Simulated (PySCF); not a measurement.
# C₂H₆GeO₂ (SMILES [H][Ge]([H])([H])[O]C(C)=O): what the fields show

Input

```
{"job": {"kind": "uv", "xc": "CAM-B3LYP", "basis": "def2-SVPD", "ip": true, "nstates": 15}, "charge": 0, "multiplicity": 1}
Ge    -0.319553    -0.623588    -1.939099
O     -0.347651    -0.640089    -0.099676
C      0.238044     0.416764     0.453300
C      0.212292     0.384981     1.952737
O      0.734785     1.296162    -0.212619
H      0.674069     1.293001     2.355455
H      0.752150    -0.504413     2.309608
H     -0.825574     0.294387     2.304131
H      1.135011    -0.654356    -2.415157
H     -1.105812     0.591392    -2.438966
H     -1.049721    -1.939750    -2.238824
```

Launched as:

```sh
OMP_NUM_THREADS=1 python probes_run.py task.json out
```

Geometry: PBE0-D3(BJ)/def2-SVP.

The calculation used PySCF 2.14.0, CAM-B3LYP/def2-SVPD, SCF density, gas phase.

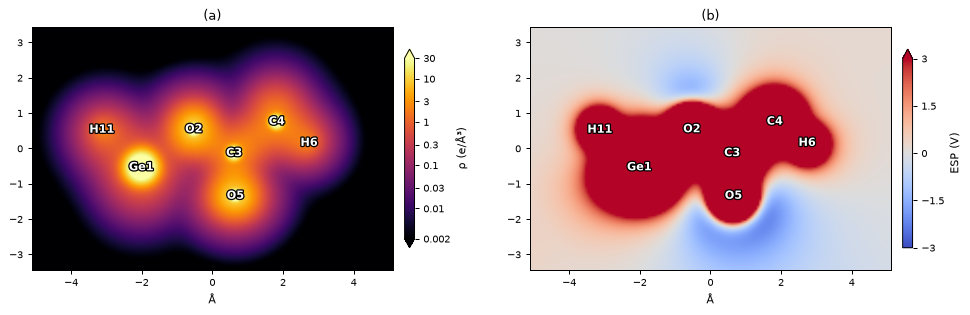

Figure 1. (a) total electron density; (b) electrostatic potential on the plane of atoms Ge1, O2 and C3.

### Describe what can be read from this map.

The plane passes through Ge, O, C and H nuclei.
C–O (1.21 Å): the density is about 3.3 e/Å³ at the midpoint.
C–C (1.50 Å): the density is about 1.8 e/Å³ at the midpoint.
Ge–O (1.84 Å): ρ is about 0.84 e/Å³ halfway.
C–H (1.10 Å): the density is about 2 e/Å³ at the midpoint.
C–O (1.33 Å): ρ is about 2.5 e/Å³ halfway.
In this plane, outside the dense part of the molecule, the potential is most negative (−2.1 V) near O5.

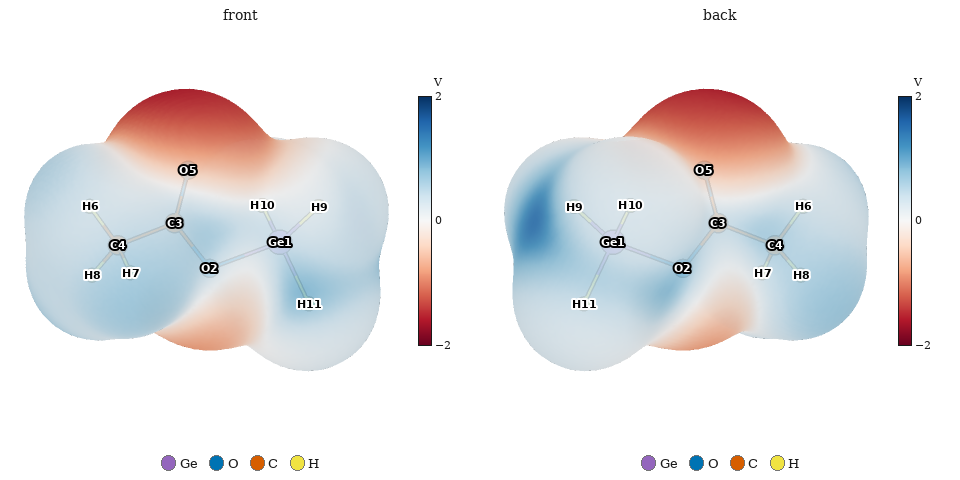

Figure 2. The molecular electrostatic potential painted on the density surface at 0.001 e/bohr³, seen from the front and from behind; red is negative and blue positive.

### Where is the surface potential most negative and most positive?

The most negative region (about −1.5 V) lies over O5, the most positive (about +1.4 V) over Ge1. O5 is a likely acceptor of a hydrogen bond.

### How polar is the molecule by this calculation?

Its dipole moment is 1.61 D.

Run time: the TDDFT CAM-B3LYP/def2-SVPD run behind this (11 atoms in its input) took 68 s of wall time on one thread of Arm Neoverse V2, with a peak memory of 0.92 GiB. The host was shared with other jobs.
